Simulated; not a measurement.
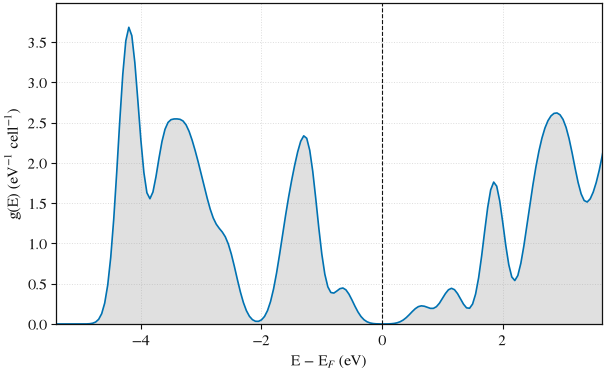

Density of states. Energies are counted from the Fermi level, put mid-gap where there is a gap. The curve is built from the levels of the k mesh with Gaussians 0.4 eV wide, which also blur the band edges.

This input was run:

```
crystal:
  lattice:
    - [0.0, 3.3009774971, 3.3009774971]
    - [3.3009774971, 0.0, 3.3009774971]
    - [3.3009774971, 3.3009774971, 0.0]
  atoms:
    - { symbol: Pb, position: [0.0, 0.0, 0.0] }
    - { symbol: S, position: [0.25, 0.25, 0.25] }
kpoints:
  mp_grid: { grid: [4, 4, 4] }
hamiltonian:
  xc: hse06
scf:
  occupations: { method: fixed }
  n_extra_bands: 4
output:
  forces: true
  stress: true
  eigenvalues: true
  write_density: true
  write_potential: true
  elf: true
  volumetric_format: npy
```

Launched with:
```bash
dft run input.yaml --threads 4 --pin off --max-ram 3686MiB --backend cpu --events-out ev --progress --plain --runs-dir out
```

Q: Is there a gap at the Fermi level, and how wide?

A: There is a gap; over the k points computed it is 1.29 eV (indirect; the smallest direct gap is 1.81 eV).

Q: Where is the tallest peak of the filled states in the window?

A: Within the window shown, the tallest peak of the filled states lies 3.5 eV under the valence-band top, at about 3.7 states per eV and cell.

Spin-orbit coupling is left out, which matters for Pb.

Timing: the HSE06 single point behind this (2 atoms in its input) needed 37 s on 4 threads (processor not recorded). The program was a development build.
